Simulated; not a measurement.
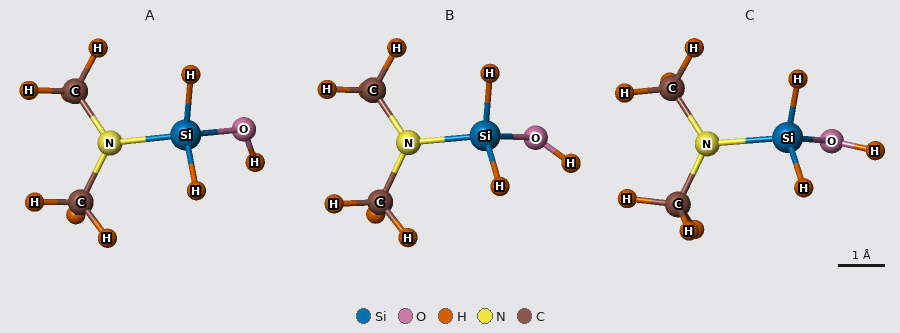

3 geometries from one relaxation of C₂H₉NOSi, in shuffled order. The picture is a ball-and-stick view, seen at a tilt.

The run prepares the start of a later molecular dynamics calculation, from a guessed geometry.

Level of theory: RKS PBE0-D4/6-31G. Set-up: no spin polarisation; force threshold 0.02 eV/Å; at most 40 steps.

Order the frames from highest to lowest energy.

Answer. C, B, A. They are steps 0, 5, 13, at +53.2 kJ/mol, +7.71 kJ/mol relative to the last. Over 12 accepted moves (13 points after the start) the energy falls by 53.2 kJ/mol. The largest force component goes from 2.8 to 0.017 eV/Å. The line search rejected the trial step at point 8 of the run, counted from 0. The atom that moves furthest after the best rigid fit is an H atom (0.68 Å). By element the largest moves are H 0.68 Å, O 0.55 Å, Si 0.22 Å, C 0.14 Å, N 0.12 Å. Among the contacts that change: N–Si 1.820 → 1.756 Å, O–Si 1.680 → 1.731 Å, H–Si 1.459 → 1.506 Å, H–O 1.010 → 0.968 Å. Bond angles that change, for instance: Si–O–H 109.5° → 123.6°, O–Si–N 109.5° → 118.3°, O–Si–H 109.5° → 101.5°. Among other motions, groups turn about O–Si by about 95°, C–N by about 40°.

Limits of the set-up: the basis has no polarisation functions, which atoms past neon need.

Run time: the PBE0-D4/6-31G relaxation behind this (14 atoms in its input) took 73 s of wall time on one thread of AMD EPYC 7R43 (Zen 3), with a peak memory of 0.18 GiB. Command: `dft run input.yaml --threads 1 --pin off --max-ram 2048MiB --backend cpu --events-out ev --progress --plain --runs-dir out`. The host was shared, so the time is rough. The program was a development build.
